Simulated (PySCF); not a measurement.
Run report: Ir⁺, atomic calculation

- system: Ir⁺, configuration 1s2 2s2 2p6 3s2 3p6 3d10 4s2 4p6 4d10 4f14 5s2 5p6 5d7 6s1, multiplicity 5.
- method: unrestricted M06-L, jorge-DZP-DKH, spin-free X2C-1e, Gaussian nucleus (PySCF)

## Input file
```python
from pyscf import gto, scf, dft, mp, cc
import basis_set_exchange as bse
mol = gto.M(atom="Ir 0 0 0", charge=1, spin=4, symmetry="D2h",
            basis=gto.basis.parse(bse.get_basis("jorge-DZP-DKH", elements=["Ir"], fmt="nwchem", header=False)),
            nucmod="G")
mf = dft.UKS(mol, xc="M06L").sfx2c1e()
mf.irrep_nelec = {'Ag': (12, 10), 'B1g': (3, 3), 'B2g': (3, 2), 'B3g': (3, 2), 'Au': (1, 1), 'B1u': (6, 6), 'B2u': (6, 6), 'B3u': (6, 6)}
mf.kernel()
```

The script is an equivalent of what the driver set up; the driver started from orbitals of its own, so the log can be shorter than this script's would be, and it computed the properties (radii, ⟨L²⟩, response) afterwards. It held the occupations shell by shell, which the script's counts by irreducible representation don't always enforce.

Hardware: 1 thread of Arm Neoverse V2, 23 GiB of memory available, shared host.

The run was one of a batch that the task file lists, launched with:
```bash
OMP_NUM_THREADS=1 python <driver script> TASK.json OUT
```

## The program's output (extracts)
```
damping factor = 0
level_shift factor = 0
DIIS = <class 'pyscf.scf.diis.CDIIS'>
diis_start_cycle = 1
diis_space = 10
diis_damp = 0
SCF conv_tol = 1e-09
SCF conv_tol_grad = None
number electrons alpha = 40  beta = 36
XC functionals = M06L
    Y. Zhao and D. G. Truhlar.,  J. Chem. Phys. 125, 194101 (2006)
    Y. Zhao and D. G. Truhlar.,  J. Chem. Phys. 125, 194101 (2006)
    Y. Zhao and D. G. Truhlar.,  Theor. Chem. Acc. 120, 215 (2008)
cycle= 1 E= -17688.7521423126  delta_E= -0.0111  |g|= 0.0548  |ddm|= 0.46
cycle= 2 E= -17688.7522922261  delta_E= -0.00015  |g|= 0.0354  |ddm|= 0.0514
cycle= 3 E= -17688.752485505  delta_E= -0.000193  |g|= 0.00521  |ddm|= 0.0285
cycle= 4 E= -17688.7524921692  delta_E= -6.66e-06  |g|= 0.000126  |ddm|= 0.00394
cycle= 5 E= -17688.752492175  delta_E= -5.87e-09  |g|= 5.47e-06  |ddm|= 0.000569
cycle= 6 E= -17688.7524921751  delta_E= -4e-11  |g|= 1.13e-06  |ddm|= 7.07e-05
converged SCF energy = -17688.7524921751  <S^2> = 6.0019431  2S+1 = 5.0007772
```

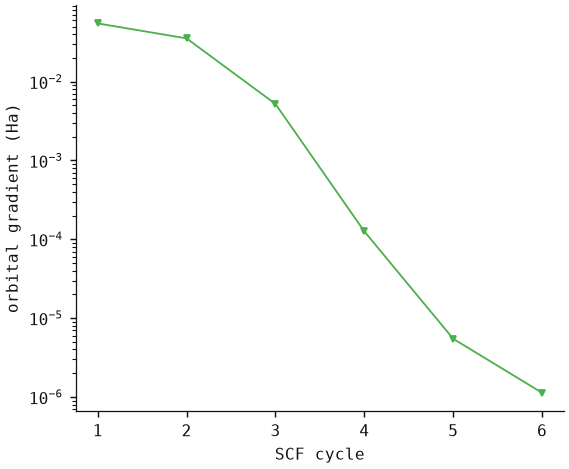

*Convergence: orbital gradient against the SCF cycle.*

The residual falls at every step. It goes from 0.055 to 1.1×10⁻⁶ in 6 steps.

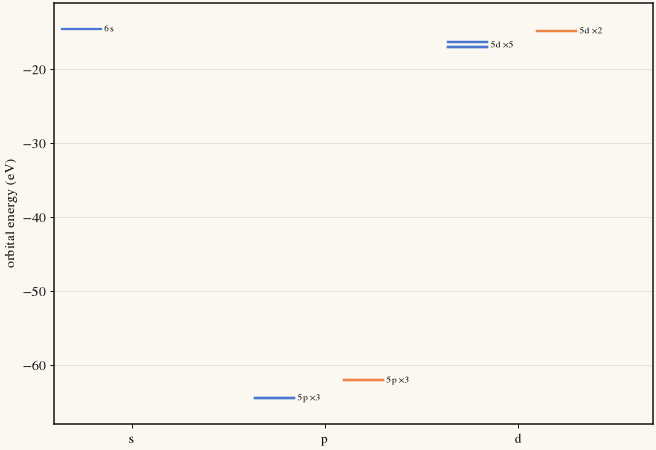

*Orbital energies of the mean field, from the top down to −64.5 eV, by angular momentum, α spin at the left of each column and β at the right; ×n counts the orbitals under one label.*

The highest filled orbital is 6s α at −14.6 eV, the lowest empty one s β at −13.1 eV.

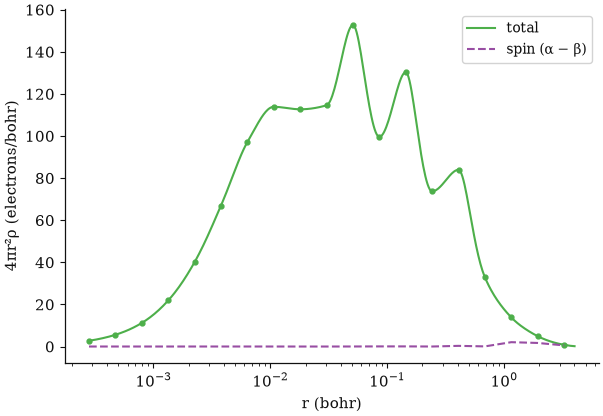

*Spherically averaged radial density 4πr²ρ of the mean field and its spin part; markers are the stored points, which are sparse, and the line is a monotone interpolation between them.*

The largest stored value is 153 electrons/bohr at r = 0.051 bohr. Root-mean-square radii of the shells: 4d 0.541, 4f 0.575, 5s 1.03, 5p 1.31, 5d 1.83, 6s 2.99 bohr.

## Results in brief

| quantity | value |
| --- | --- |
| outcome | converged |
| total energy | −17688.7525 hartree |
| ⟨S²⟩ | 6.002 |
| ⟨L²⟩ | 12.01 |
| SCF iterations | 6 |
| wall time | 4.5 s |

## Remarks

Radii and densities are those of the two-component orbitals, without the picture-change correction, so the innermost s shells come out slightly too small (about 1 % for 1s near Z = 40, more for heavier atoms).
